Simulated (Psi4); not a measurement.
# Molecular dynamics of C₃H₇B (part 1 of 2)

C₃H₇B, SMILES C=CBC, computed with M06-2X/6-31G, RKS (Psi4 1.11).

The geometry comes from this level: PBE0-D4/def2-TZVP (4 decimals).

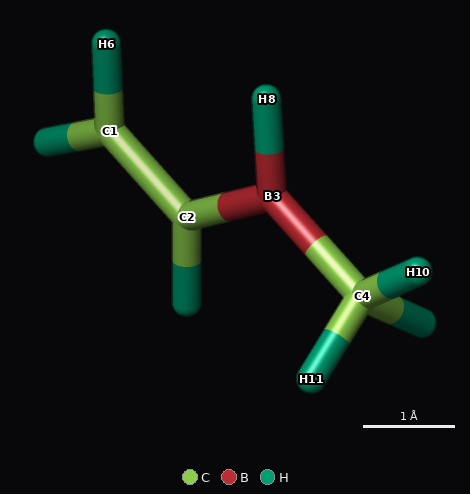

*The input geometry (stick view, seen at a tilt; atoms are numbered from 1 in the order of the input).*

Bond lengths as drawn: B–C 1.54 to 1.56 Å, B–H 1.20 Å, C–C 1.34 Å and C–H 1.09 to 1.10 Å.

Input file (run.py)
```python
import numpy as np
from ase.calculators.psi4 import Psi4
from ase.io import read
from ase import units
from ase.md.velocitydistribution import MaxwellBoltzmannDistribution, Stationary
from ase.md.verlet import VelocityVerlet

a = read('c3h7b.sdf')
calc = Psi4(atoms=a, method='m06-2x', basis='6-31G', memory='1600MB', num_threads=1, charge=0, multiplicity=1, label='psi4-calc')
a.calc = calc

MaxwellBoltzmannDistribution(a, temperature_K=600.0, rng=np.random.default_rng(152))
Stationary(a)
dyn = VelocityVerlet(a, 0.25 * units.fs)
def show():
    ep, ek = a.get_potential_energy(), a.get_kinetic_energy()
    print(f'step {dyn.nsteps:3d}  Epot {ep:14.6f}  Ekin {ek:9.6f}  Etot {ep + ek:14.6f} eV  T {a.get_temperature():7.1f} K')
dyn.attach(show)
dyn.run(15)
```

File c3h7b.sdf
```

     RDKit          3D

 11 10  0  0  0  0  0  0  0  0999 V2000
   -1.8112    0.3968    0.9701 C   0  0  0  0  0  0  0  0  0  0  0  0
   -0.9428   -0.1247    0.0976 C   0  0  0  0  0  0  0  0  0  0  0  0
    0.5568    0.2396    0.1486 B   0  0  0  0  0  0  0  0  0  0  0  0
    1.5870   -0.3689   -0.8530 C   0  0  0  0  0  0  0  0  0  0  0  0
   -2.8717    0.1584    0.9648 H   0  0  0  0  0  0  0  0  0  0  0  0
   -1.4758    1.0927    1.7343 H   0  0  0  0  0  0  0  0  0  0  0  0
   -1.3311   -0.8188   -0.6485 H   0  0  0  0  0  0  0  0  0  0  0  0
    0.8945    1.0176    1.0018 H   0  0  0  0  0  0  0  0  0  0  0  0
    1.2799   -0.1443   -1.8829 H   0  0  0  0  0  0  0  0  0  0  0  0
    2.6181   -0.0407   -0.7222 H   0  0  0  0  0  0  0  0  0  0  0  0
    1.5617   -1.4648   -0.7902 H   0  0  0  0  0  0  0  0  0  0  0  0
  2  1  2  0
  3  2  1  0
  4  3  1  0
  5  1  1  0
  6  1  1  0
  7  2  1  0
  8  3  1  0
  9  4  1  0
 10  4  1  0
 11  4  1  0
M  END
$$$$
```

Run on 1 thread of Intel Xeon (Sapphire Rapids), 32 GiB of memory available, shared host.

Run as:
```bash
python run.py
```

Output
```
gradient() will perform analytic gradient computation.

   => Loading Basis Set <=

    Name: 6-31G
    Role: ORBITAL
    Keyword: BASIS

         ---------------------------------------------------------
                                   SCF
                              RKS Reference
                        1 Threads,   1525 MiB Core
         ---------------------------------------------------------

  ==> Geometry <==

    Molecular point group: c1
    Full point group: C1

    Geometry (in Angstrom), charge = 0, multiplicity = 1:

       Center              X                  Y                   Z               Mass
    ------------   -----------------  -----------------  -----------------  -----------------
         C           -1.695879668230     0.388759881039     0.882912777886    12.000000000000
         C           -0.803564516138    -0.150214870570     0.036845115631    12.000000000000
         B            0.691098610930     0.163399907288     0.092547783180    11.009305360000
         C            1.738868406074    -0.373616433537    -0.914674471146    12.000000000000
         H           -2.750825741407     0.244007219891     0.850041049863     1.007825032230
         H           -1.392195819203     1.048489824669     1.665529927041     1.007825032230
         H           -1.236176685540    -0.750659503630    -0.803207309104     1.007825032230
         H            1.067739906739     0.943530295429     0.969614744324     1.007825032230
         H            1.407956648464    -0.097039695913    -1.897877290121     1.007825032230
         H            2.779696730617    -0.049860524060    -0.843969223134     1.007825032230
         H            1.630409429716    -1.515147489005    -1.011635224691     1.007825032230

  Running in c1 symmetry.

  Rotational constants: A =      1.16658  B =      0.12528  C =      0.11539 [cm^-1]
  Rotational constants: A =  34973.32930  B =   3755.77639  C =   3459.23135 [MHz]
  Nuclear repulsion =   98.588783223321158

  Charge       = 0
  Multiplicity = 1
  Electrons    = 30
  Nalpha       = 15
  Nbeta        = 15

  ==> Algorithm <==

  SCF Algorithm Type is DF.
  DIIS enabled.
  MOM disabled.
  Fractional occupation disabled.
  Guess Type is SAD.
  Energy threshold   = 1.00e-08
  Density threshold  = 1.00e-08
  Integral threshold = 1.00e-12

  ==> Primary Basis <==

  Basis Set: 6-31G
    Blend: 6-31G
    Number of shells: 34
    Number of basis functions: 50
    Number of Cartesian functions: 50
    Spherical Harmonics?: false
    Max angular momentum: 1

  ==> DFT Potential <==

   => LibXC <=

    Version 7.1.2

   => Composite Functional: M06-2X <=

    Deriv               =              1
    GGA                 =           TRUE
    Meta                =           TRUE

    Exchange Hybrid     =           TRUE
    MP2 Hybrid          =          FALSE

   => Exchange Functionals <=

    1.0000   XC_HYB_MGGA_X_M06_2X

   => Exact (HF) Exchange <=

    0.5400               HF

   => Correlation Functionals <=

    1.0000   XC_MGGA_C_M06_2X

   => LibXC Density Thresholds  <==

    XC_MGGA_C_M06_2X:  1.00E-12
    XC_HYB_MGGA_X_M06_2X:  1.00E-15

   => Molecular Quadrature <=

    Radial Scheme          =       TREUTLER
    Pruning Scheme         =           NONE
    Nuclear Scheme         =       TREUTLER

    Blocking Scheme        =         OCTREE
    BS radius alpha        =              1
    Pruning alpha          =              1
    Radial Points          =             75
    Spherical Points       =            302
    Total Points           =         235858
    Total Blocks           =           1809
    Max Points             =            256
    Max Functions          =             49
    Weights Tolerance      =       1.00E-15

   => Loading Basis Set <=

    Name: (6-31G AUX)
    Role: JKFIT
    Keyword: DF_BASIS_SCF

  ==> Integral Setup <==

  DFHelper Memory: AOs need 0.012 GiB; user supplied 0.381 GiB.
  SCF_SUBTYPE=INCORE selected. In-core MEM_DF algorithm will be used.
  Using in-core AOs.

  ==> MemDFJK: Density-Fitted J/K Matrices <==

    J tasked:                   Yes
    K tasked:                   Yes
    wK tasked:                   No
    Memory [MiB]:               389
    Algorithm:                 Core
    Schwarz Cutoff:           1E-12
    Mask sparsity (%):       0.9600
    Fitting Condition:        1E-10

   => Auxiliary Basis Set <=

  Basis Set: (6-31G AUX)
    Blend: CC-PVDZ-JKFIT
    Number of shells: 159
    Number of basis functions: 499
    Number of Cartesian functions: 499
    Spherical Harmonics?: false
    Max angular momentum: 3

  Cached 100.0% of DFT collocation blocks in 0.737 [GiB].

  Minimum eigenvalue in the overlap matrix is 6.5926985144E-03.
  Reciprocal condition number of the overlap matrix is 1.3562744289E-03.
    Using symmetric orthogonalization.

  ==> Pre-Iterations <==

  SCF Guess: Superposition of Atomic Densities via on-the-fly atomic UHF (no occupation information).

   -------------------------
    Irrep   Nso     Nmo
   -------------------------
     A         50      50
   -------------------------
    Total      50      50
   -------------------------

  ==> Iterations <==

                           Total Energy        Delta E     RMS |[F,P]|

   @DF-RKS iter SAD:  -142.41082734442224   -1.42411e+02   0.00000e+00
   @DF-RKS iter   1:  -143.03662866840028   -6.25801e-01   1.18645e-02 ADIIS/DIIS
   @DF-RKS iter   2:  -143.11572363275266   -7.90950e-02   9.29444e-03 ADIIS/DIIS
   @DF-RKS iter   3:  -143.23553992088839   -1.19816e-01   9.96231e-04 ADIIS/DIIS
   @DF-RKS iter   4:  -143.23674060579074   -1.20068e-03   4.00764e-04 ADIIS/DIIS
   @DF-RKS iter   5:  -143.23695717929598   -2.16574e-04   6.54338e-05 DIIS
   @DF-RKS iter   6:  -143.23696376314908   -6.58385e-06   1.91734e-05 DIIS
   @DF-RKS iter   7:  -143.23696432348180   -5.60333e-07   4.77690e-06 DIIS
   @DF-RKS iter   8:  -143.23696436066419   -3.71824e-08   8.06032e-07 DIIS
   @DF-RKS iter   9:  -143.23696436228269   -1.61850e-09   2.19799e-07 DIIS
   @DF-RKS iter  10:  -143.23696436237626   -9.35643e-11   3.00146e-08 DIIS
   @DF-RKS iter  11:  -143.23696436237884   -2.58638e-12   4.25840e-09 DIIS
  Energy and wave function converged.

  ==> Post-Iterations <==

   Electrons on quadrature grid:
      Ntotal   =   29.9999881426 ; deviation = -1.186e-05

    Orbital Energies [Eh]
    ---------------------

    Doubly Occupied:

       1A    -10.555626     2A    -10.527674     3A    -10.507723
       4A     -7.033073     5A     -0.862434     6A     -0.784307
       7A     -0.662777     8A     -0.558989     9A     -0.507017
      10A     -0.479959    11A     -0.442986    12A     -0.438239
      13A     -0.381211    14A     -0.355300    15A     -0.338242

    Virtual:

      16A     -0.014908    17A      0.109023    18A      0.161443
      19A      0.168704    20A      0.191475    21A      0.209188
      22A      0.225240    23A      0.243430    24A      0.279324
      25A      0.319663    26A      0.354860    27A      0.409837
      28A      0.511655    29A      0.517226    30A      0.536326
      31A      0.579178    32A      0.622223    33A      0.652008
      34A      0.685112    35A      0.724211    36A      0.754391
      37A      0.806172    38A      0.828576    39A      0.938236
      40A      0.964637    41A      0.967162    42A      0.993711
      43A      1.030890    44A      1.043487    45A      1.055161
      46A      1.085597    47A      1.106855    48A      1.235712
      49A      1.339494    50A      1.441111

    Final Occupation by Irrep:
              A
    DOCC [    15 ]
    NA   [    15 ]
    NB   [    15 ]

  @DF-RKS Final Energy:  -143.23696436237884

   => Energetics <=

    Nuclear Repulsion Energy =             98.5887832233211583
    One-Electron Energy =                -385.7176774396145902
    Two-Electron Energy =                 154.9163244414420433
    DFT Exchange-Correlation Energy =     -11.0243945875274729
    Empirical Dispersion Energy =           0.0000000000000000
    VV10 Nonlocal Energy =                  0.0000000000000000
    Total Energy =                       -143.2369643623788420

Computation Completed

Properties will be evaluated at   0.000000,   0.000000,   0.000000 [a0]

Properties computed using the SCF density matrix

 Multipole Moments:

 ------------------------------------------------------------------------------------
     Multipole            Electronic (a.u.)      Nuclear  (a.u.)        Total (a.u.)
 ------------------------------------------------------------------------------------

 L = 1.  Multiply by 2.5417464519 to convert [e a0] to [Debye]
 Dipole X            :         -1.0781976            0.7533258           -0.3248718
 Dipole Y            :          0.2535761           -0.3214592           -0.0678831
 Dipole Z            :          0.9504146           -1.0927604           -0.1423457
 Magnitude           :                                                    0.3611262

 ------------------------------------------------------------------------------------

	total time  =          7 seconds =       0.12 minutes

         ------------------------------------------------------------
                                   SCF GRAD
         ------------------------------------------------------------

  ==> Geometry <==

    Molecular point group: c1
    Full point group: C1

    Geometry (in Angstrom), charge = 0, multiplicity = 1:

       Center              X                  Y                   Z               Mass
    ------------   -----------------  -----------------  -----------------  -----------------
         C           -1.695879668230     0.388759881039     0.882912777886    12.000000000000
         C           -0.803564516138    -0.150214870570     0.036845115631    12.000000000000
         B            0.691098610930     0.163399907288     0.092547783180    11.009305360000
         C            1.738868406074    -0.373616433537    -0.914674471146    12.000000000000
         H           -2.750825741407     0.244007219891     0.850041049863     1.007825032230
         H           -1.392195819203     1.048489824669     1.665529927041     1.007825032230
         H           -1.236176685540    -0.750659503630    -0.803207309104     1.007825032230
         H            1.067739906739     0.943530295429     0.969614744324     1.007825032230
         H            1.407956648464    -0.097039695913    -1.897877290121     1.007825032230
         H            2.779696730617    -0.049860524060    -0.843969223134     1.007825032230
         H            1.630409429716    -1.515147489005    -1.011635224691     1.007825032230

  Nuclear repulsion =   98.588783223321158

  ==> Basis Set <==

  Basis Set: 6-31G
    Blend: 6-31G
    Number of shells: 34
    Number of basis functions: 50
    Number of Cartesian functions: 50
    Spherical Harmonics?: false
    Max angular momentum: 1

  ==> DFJKGrad: Density-Fitted SCF Gradients <==

    Gradient:                    1
    J tasked:                  Yes
    K tasked:                  Yes
    wK tasked:                  No
    Integrals threads:           1
    Memory [MiB]:             1144
    Schwarz Cutoff:          1E-12
    Fitting Condition:       1E-10

   => Auxiliary Basis Set <=

  Basis Set: (6-31G AUX)
    Blend: CC-PVDZ-JKFIT
    Number of shells: 159
    Number of basis functions: 499
    Number of Cartesian functions: 499
    Spherical Harmonics?: false
    Max angular momentum: 3

  ==> DFT Potential <==

   => LibXC <=

    Version 7.1.2

   => Composite Functional: M06-2X <=

    Deriv               =              1
    GGA                 =           TRUE
    Meta                =           TRUE

    Exchange Hybrid     =           TRUE
    MP2 Hybrid          =          FALSE

   => Exchange Functionals <=

    1.0000   XC_HYB_MGGA_X_M06_2X

   => Exact (HF) Exchange <=

    0.5400               HF

   => Correlation Functionals <=

    1.0000   XC_MGGA_C_M06_2X

   => LibXC Density Thresholds  <==

    XC_MGGA_C_M06_2X:  1.00E-12
    XC_HYB_MGGA_X_M06_2X:  1.00E-15

   => Molecular Quadrature <=

    Radial Scheme          =       TREUTLER
    Pruning Scheme         =           NONE
    Nuclear Scheme         =       TREUTLER

    Blocking Scheme        =         OCTREE
    BS radius alpha        =              1
    Pruning alpha          =              1
    Radial Points          =             75
    Spherical Points       =            302
    Total Points           =         235858
    Total Blocks           =           1809
    Max Points             =            256
    Max Functions          =             49
    Weights Tolerance      =       1.00E-15

  -Total Gradient:
     Atom            X                  Y                   Z
    ------   -----------------  -----------------  -----------------
       1       -0.010303793219    -0.001142280252     0.001023450729
       2        0.022446821331     0.009965818071     0.022295091753
       3       -0.018649358006    -0.019114596958    -0.021451436873
       4        0.004170997158     0.036645151744     0.006842551321
       5        0.015186205373     0.006226076192     0.005864534172
       6       -0.008714876048    -0.007354137780    -0.011688426056
       7       -0.009334469025    -0.003806758932    -0.013446201548
       8        0.006507234440     0.009003512061     0.007675664762
       9        0.006715153629    -0.010284687321     0.019463449605
      10        0.002225923842     0.005233297561    -0.007530178919
      11       -0.010358179804    -0.025323188737    -0.009027535469

	total time  =          1 seconds =       0.02 minutes
```

Standard output
```
step   0  Epot   -3897.873240  Ekin  0.648132  Etot   -3897.225108 eV  T   455.8 K
step   1  Epot   -3897.868671  Ekin  0.643579  Etot   -3897.225092 eV  T   452.6 K
step   2  Epot   -3897.857753  Ekin  0.632708  Etot   -3897.225045 eV  T   445.0 K
step   3  Epot   -3897.841142  Ekin  0.616173  Etot   -3897.224969 eV  T   433.4 K
step   4  Epot   -3897.819927  Ekin  0.595057  Etot   -3897.224870 eV  T   418.5 K
step   5  Epot   -3897.795545  Ekin  0.570790  Etot   -3897.224756 eV  T   401.4 K
step   6  Epot   -3897.769663  Ekin  0.545027  Etot   -3897.224635 eV  T   383.3 K
step   7  Epot   -3897.744027  Ekin  0.519507  Etot   -3897.224520 eV  T   365.4 K
step   8  Epot   -3897.720306  Ekin  0.495888  Etot   -3897.224418 eV  T   348.8 K
step   9  Epot   -3897.699938  Ekin  0.475599  Etot   -3897.224339 eV  T   334.5 K
step  10  Epot   -3897.683999  Ekin  0.459710  Etot   -3897.224290 eV  T   323.3 K
step  11  Epot   -3897.673115  Ekin  0.448844  Etot   -3897.224271 eV  T   315.7 K
step  12  Epot   -3897.667427  Ekin  0.443143  Etot   -3897.224284 eV  T   311.7 K
step  13  Epot   -3897.666604  Ekin  0.442281  Etot   -3897.224323 eV  T   311.1 K
step  14  Epot   -3897.669916  Ekin  0.445532  Etot   -3897.224383 eV  T   313.3 K
step  15  Epot   -3897.676330  Ekin  0.451873  Etot   -3897.224457 eV  T   317.8 K
```

The Psi4 run behind this (11 atoms in its input) took 2.2 min on one thread of Intel Xeon Platinum 8488C (Sapphire Rapids). The machine was shared, so the time is rough.
